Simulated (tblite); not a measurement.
Geometry relaxation of C₃H₅NO₄Si (part 1 of 2)

C₃H₅NO₄Si, SMILES N#CC[Si](O)(O)OC=O, computed with GFN2-xTB geometry optimisation, gas phase (tblite 0.8.0).

It belongs to a series of runs on one base structure; here: H on Si replaced by CH2CN.

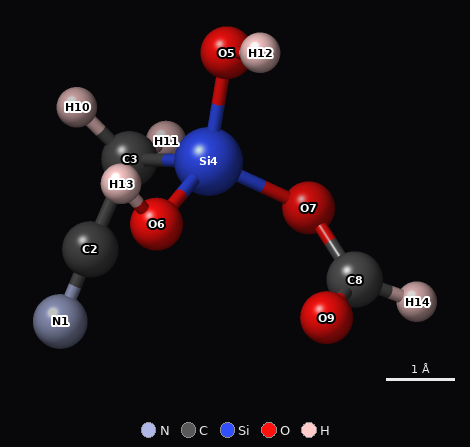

Figure 1. The structure as given in the input (ball-and-stick view, seen at a tilt; atoms are numbered from 1 in the order of the input). Bond lengths as drawn: C–C 1.46 Å, C–H 1.08 to 1.12 Å, C–N 1.16 Å, C–O 1.24 to 1.39 Å, C–Si 1.88 Å, H–O 0.99 to 1.00 Å and O–Si 1.69 to 1.73 Å.

### Input file
```
{"job": {"kind": "relax", "xc": "GFN2-xTB", "basis": "xTB"}, "charge": 0, "multiplicity": 1}
N     -1.411000    -1.692900     2.294900
C     -1.484800    -1.295700     1.209300
C     -1.561500    -0.809500    -0.161300
Si    -0.153600     0.411300    -0.387500
O     -0.518900     1.358000    -1.745000
O     -0.066600     1.304700     1.053200
O      1.256700    -0.537400    -0.714200
C      2.473600    -0.423800    -0.047000
O      2.652400     0.392200     0.872700
H     -2.500600    -0.218100    -0.339200
H     -1.473300    -1.645100    -0.879000
H      0.131900     2.102900    -1.793700
H     -0.619700     2.130000     0.969200
H      3.274700    -1.077000    -0.354700
```

The first line tells a small driver script what to run in tblite; the rest is the geometry in Å.

Command:
```bash
OMP_NUM_THREADS=1 python <driver script> task.json out
```

### The program's output
```
step      E/eV     max force
  0    -815.03839    4.271
  1    -815.26755    5.290
  2    -815.50972    3.644
  3    -815.54720    3.644
  4    -815.67350    0.834
  5    -815.70607    0.653
  6    -815.73146    0.723
  7    -815.75235    0.487
  8    -815.77062    0.452
  9    -815.78465    0.372
 10    -815.79628    0.420
 11    -815.80736    0.300
 12    -815.81697    0.262
 13    -815.82517    0.249
 14    -815.83237    0.308
 15    -815.83989    0.327
 16    -815.84855    0.290
 17    -815.85739    0.299
 18    -815.86334    0.178
 19    -815.86682    0.136
 20    -815.87000    0.141
 21    -815.87396    0.201
 22    -815.87844    0.233
 23    -815.88304    0.242
 24    -815.88684    0.172
 25    -815.88949    0.139
 26    -815.89050    0.113
 27    -815.89186    0.095
 28    -815.89251    0.078
 29    -815.89337    0.090
 30    -815.89425    0.091
 31    -815.89503    0.070
 32    -815.89547    0.061
 33    -815.89584    0.055
 34    -815.89635    0.081
 35    -815.89705    0.090
 36    -815.89772    0.063
 37    -815.89820    0.054
 38    -815.89849    0.053
 39    -815.89875    0.042
 40    -815.89897    0.035
 41    -815.89911    0.028
 42    -815.89923    0.027
 43    -815.89937    0.031
 44    -815.89953    0.032
 45    -815.89967    0.029
 46    -815.89978    0.032
 47    -815.89992    0.032
 48    -815.90012    0.046
 49    -815.90038    0.054
 50    -815.90063    0.047
 51    -815.90086    0.053
 52    -815.90119    0.051
 53    -815.90170    0.074
 54    -815.90244    0.095
 55    -815.90325    0.096
 56    -815.90396    0.087
 57    -815.90448    0.072
 58    -815.90469    0.205
 59    -815.90552    0.059
 60    -815.90609    0.059
 61    -815.90669    0.159
 62    -815.90728    0.150
 63    -815.90794    0.072
 64    -815.90990    0.309
 65    -815.91121    0.218
 66    -815.91274    0.267
 67    -815.91441    0.109
 68    -815.91665    0.421
 69    -815.92127    0.166
 70    -815.92510    0.600
 71    -815.92714    0.189
 72    -815.93031    0.252
 73    -815.93252    0.607
 74    -815.93628    0.499
 75    -815.94154    0.165
 76    -815.93785    1.238
 77    -815.94777    0.403
 78    -815.95133    0.153
 79    -815.95493    0.743
 80    -815.96003    0.304
 81    -815.96623    0.169
 82    -815.97346    0.532
 83    -815.97896    0.292
 84    -815.98601    0.338
 85    -815.98435    0.995
 86    -816.00483    0.419
 87    -816.01582    0.163
 88    -816.00004    1.106
 89    -816.02512    0.191
 90    -816.02802    0.148
 91    -816.02967    0.682
 92    -816.03272    0.217
 93    -816.03461    0.173
 94    -816.04143    0.181
 95    -816.04554    0.284
 96    -816.04914    0.378
 97    -816.05504    0.580
 98    -816.06067    0.284
 99    -816.06428    0.208
100    -816.06591    0.119
101    -816.06696    0.112
102    -816.06836    0.127
103    -816.07052    0.223
104    -816.07344    0.292
105    -816.07643    0.160
106    -816.07865    0.117
107    -816.07943    0.124
108    -816.07981    0.064
109    -816.08028    0.070
110    -816.08120    0.099
111    -816.08179    0.101
112    -816.08272    0.105
113    -816.08388    0.138
114    -816.08513    0.128
115    -816.08620    0.121
116    -816.08701    0.066
117    -816.08745    0.100
118    -816.08763    0.029
119    -816.08773    0.056
120    -816.08787    0.069
121    -816.08802    0.064
122    -816.08826    0.055
123    -816.08858    0.066
124    -816.08890    0.069
125    -816.08909    0.045
126    -816.08923    0.052
127    -816.08940    0.049
128    -816.08978    0.086
129    -816.09027    0.091
130    -816.09067    0.135
131    -816.09107    0.115
132    -816.09156    0.079
133    -816.09186    0.062
134    -816.09211    0.049
135    -816.09233    0.055
136    -816.09250    0.039
137    -816.09268    0.032
138    -816.09283    0.038
139    -816.09296    0.031
140    -816.09305    0.034
141    -816.09311    0.022
142    -816.09317    0.025
143    -816.09323    0.031
144    -816.09331    0.041
145    -816.09345    0.037
146    -816.09362    0.031
147    -816.09380    0.030
148    -816.09395    0.029
149    -816.09405    0.049
150    -816.09415    0.043
151    -816.09431    0.034
152    -816.09450    0.030
153    -816.09470    0.054
154    -816.09487    0.064
155    -816.09505    0.086
156    -816.09512    0.032
157    -816.09527    0.044
158    -816.09532    0.048
159    -816.09540    0.037
160    -816.09547    0.038
161    -816.09557    0.023
162    -816.09564    0.019
163    -816.09569    0.023
164    -816.09572    0.012
165    -816.09573    0.006
```

### Trajectory as extended XYZ (Å, eV, eV/Å), 15 of the 166 frames kept, from step=0 to step=165
```
14
Properties=species:S:1:pos:R:3:forces:R:3 step=0 energy=-815.03839
N    -1.4110   -1.6929    2.2949   -0.1460   0.6870  -1.8790
C    -1.4848   -1.2957    1.2093   -0.2230  -0.6250   0.9450
C    -1.5615   -0.8095   -0.1613   -0.5240  -0.0880   0.1850
Si   -0.1536    0.4113   -0.3875    1.0580   0.9070   0.1450
O    -0.5189    1.3580   -1.7450    1.6630   0.1560   1.7180
O    -0.0666    1.3047    1.0532   -0.9740   0.5690  -2.3020
O     1.2567   -0.5374   -0.7142    1.3460   0.9450   1.3710
C     2.4736   -0.4238   -0.0470   -1.8120   3.0300   2.4030
O     2.6524    0.3922    0.8727   -0.4940  -2.4820  -2.9470
H    -2.5006   -0.2181   -0.3392    0.6280  -0.8980   0.2540
H    -1.4733   -1.6451   -0.8790   -0.3090   0.3450   0.4640
H     0.1319    2.1029   -1.7937   -0.9880  -0.8730  -0.3380
H    -0.6197    2.1300    0.9692    0.9520  -1.1980   0.5060
H     3.2747   -1.0770   -0.3547   -0.1770  -0.4750  -0.5260
14
Properties=species:S:1:pos:R:3:forces:R:3 step=12 energy=-815.81697
N    -1.4612   -1.7078    2.2537   -0.0260  -0.0010  -0.1740
C    -1.5051   -1.3369    1.1718   -0.0700  -0.0370   0.0280
C    -1.5472   -0.8309   -0.1726    0.0930   0.1360   0.0360
Si   -0.1280    0.4489   -0.3699   -0.0890  -0.1970  -0.0340
O    -0.4215    1.3139   -1.7124   -0.0560   0.0140   0.0580
O     0.0139    1.3647    0.9546   -0.0800   0.0920  -0.1580
O     1.2577   -0.4220   -0.5910   -0.0310   0.0390   0.0470
C     2.4318   -0.3477    0.0119   -0.0490  -0.0500  -0.0110
O     2.7404    0.4074    0.8743    0.0980  -0.0250  -0.0670
H    -2.4957   -0.3075   -0.3169    0.0220  -0.1200  -0.0040
H    -1.5101   -1.6727   -0.8715    0.0980   0.2240   0.0930
H     0.0989    2.0932   -1.9065   -0.0240  -0.0820  -0.0800
H    -0.5734    2.1056    1.0815    0.0150   0.0260   0.2000
H     3.0988   -1.1089   -0.4293    0.0980  -0.0180   0.0640
14
Properties=species:S:1:pos:R:3:forces:R:3 step=24 energy=-815.88684
N    -1.5354   -1.8071    2.2053   -0.0180   0.0050   0.0260
C    -1.5422   -1.3553    1.1548   -0.0070  -0.0530  -0.0510
C    -1.5346   -0.7803   -0.1569    0.0310   0.0030   0.0520
Si   -0.1400    0.5140   -0.3240    0.0080   0.0720  -0.0200
O    -0.4778    1.2556   -1.7238   -0.0470   0.0430  -0.0270
O     0.0786    1.5248    0.9143   -0.0650  -0.0120   0.0160
O     1.2379   -0.3734   -0.5214   -0.0110  -0.1320  -0.1100
C     2.4436   -0.3545    0.0134   -0.0360   0.0690   0.0680
O     2.8405    0.4297    0.8127    0.1370  -0.0390  -0.0140
H    -2.5166   -0.3418   -0.3464    0.1110   0.0250  -0.0200
H    -1.3767   -1.5796   -0.8846   -0.0360   0.0470   0.0480
H     0.0581    1.9679   -2.0683    0.0000  -0.0410  -0.0050
H    -0.5889    2.0820    1.3070    0.0170  -0.0670  -0.0180
H     3.0527   -1.1827   -0.4045   -0.0830   0.0830   0.0560
14
Properties=species:S:1:pos:R:3:forces:R:3 step=35 energy=-815.89705
N    -1.5679   -1.8299    2.1990   -0.0030   0.0100   0.0290
C    -1.5470   -1.3611    1.1560   -0.0070  -0.0420   0.0000
C    -1.5142   -0.7715   -0.1459    0.0180   0.0430  -0.0080
Si   -0.1336    0.5279   -0.3253    0.0860   0.0050  -0.0260
O    -0.5105    1.2694   -1.7157    0.0120  -0.0070   0.0010
O     0.0755    1.5302    0.9193    0.0050  -0.0020   0.0290
O     1.2457   -0.3595   -0.5352    0.0170   0.0560   0.0190
C     2.4471   -0.3465    0.0142   -0.0060  -0.0030  -0.0170
O     2.8721    0.4498    0.7866   -0.0200  -0.0180  -0.0470
H    -2.4777   -0.3050   -0.3441   -0.0560  -0.0180  -0.0150
H    -1.3636   -1.5632   -0.8799   -0.0380  -0.0120  -0.0020
H     0.0542    1.9251   -2.1201    0.0000  -0.0110   0.0000
H    -0.6106    2.0386    1.3425   -0.0030  -0.0200   0.0030
H     3.0297   -1.2046   -0.3734   -0.0050   0.0210   0.0340
14
Properties=species:S:1:pos:R:3:forces:R:3 step=47 energy=-815.89992
N    -1.5802   -1.8244    2.2020    0.0030   0.0160  -0.0160
C    -1.5531   -1.3596    1.1570    0.0030   0.0000  -0.0290
C    -1.5163   -0.7655   -0.1450   -0.0040  -0.0020  -0.0060
Si   -0.1250    0.5272   -0.3295   -0.0170   0.0140   0.0080
O    -0.5125    1.2750   -1.7127   -0.0030   0.0030  -0.0050
O     0.0760    1.5073    0.9347   -0.0140   0.0110   0.0050
O     1.2624   -0.3371   -0.5549   -0.0040  -0.0310   0.0050
C     2.4563   -0.3347    0.0088    0.0100   0.0020   0.0130
O     2.8905    0.4783    0.7577   -0.0070   0.0230  -0.0100
H    -2.4804   -0.2941   -0.3388    0.0070   0.0000   0.0070
H    -1.3834   -1.5566   -0.8839   -0.0060  -0.0090   0.0210
H     0.0632    1.9052   -2.1410    0.0040  -0.0030   0.0050
H    -0.6226    1.9959    1.3613    0.0150  -0.0110   0.0100
H     3.0243   -1.2173   -0.3381    0.0120  -0.0140  -0.0080
14
Properties=species:S:1:pos:R:3:forces:R:3 step=59 energy=-815.90552
N    -1.5640   -1.7590    2.1971   -0.0370  -0.0130  -0.0220
C    -1.5724   -1.3317    1.1357   -0.0020  -0.0100   0.0100
C    -1.5459   -0.7573   -0.1741   -0.0330  -0.0200   0.0240
Si   -0.1250    0.5032   -0.3281   -0.0510   0.0220   0.0170
O    -0.4812    1.2690   -1.7082    0.0210   0.0020   0.0010
O     0.0771    1.4526    0.9588   -0.0150   0.0190  -0.0030
O     1.2444   -0.4016   -0.5109   -0.0080  -0.0510  -0.0280
C     2.4594   -0.2971   -0.0078    0.0110   0.0150   0.0130
O     2.9036    0.6301    0.5871    0.0330   0.0470  -0.0070
H    -2.4949   -0.2558   -0.3632   -0.0100  -0.0080   0.0250
H    -1.4459   -1.5560   -0.9092    0.0380   0.0130   0.0250
H     0.1247    1.8641   -2.1431    0.0210   0.0430  -0.0060
H    -0.6135    1.8515    1.4812    0.0120  -0.0190  -0.0380
H     3.0329   -1.2122   -0.2374    0.0190  -0.0400  -0.0100
14
Properties=species:S:1:pos:R:3:forces:R:3 step=71 energy=-815.92714
N    -1.6602   -1.7565    2.1897   -0.0070   0.0500  -0.0100
C    -1.6245   -1.3089    1.1372    0.0030  -0.1240   0.0630
C    -1.5681   -0.7396   -0.1723   -0.0540  -0.0520  -0.0190
Si   -0.1145    0.4775   -0.3222   -0.0570   0.0010   0.0130
O    -0.3625    1.2492   -1.7241    0.0860  -0.0090   0.1100
O     0.0773    1.4386    0.9620   -0.1260   0.0290  -0.0250
O     1.2075   -0.5237   -0.3904   -0.0660  -0.0340  -0.0920
C     2.4554   -0.2505   -0.0750   -0.0470   0.0270   0.1470
O     2.8896    0.8219    0.1981    0.1050   0.1330  -0.0840
H    -2.5168   -0.2445   -0.3663   -0.0190   0.1100  -0.0460
H    -1.4685   -1.5465   -0.8960    0.0330  -0.0340  -0.0210
H     0.2557    1.9009   -2.0517   -0.0250   0.0030   0.0000
H    -0.6245    1.6538    1.5715    0.0620   0.0350   0.0090
H     3.0534   -1.1722   -0.0827    0.1110  -0.1330  -0.0440
```

The GFN2-xTB geometry optimisation behind this (14 atoms in its input) needed 1.9 s (wall time) on one thread of Arm Neoverse N1, with a peak memory of 0.18 GiB. The host was shared, so the time is rough.
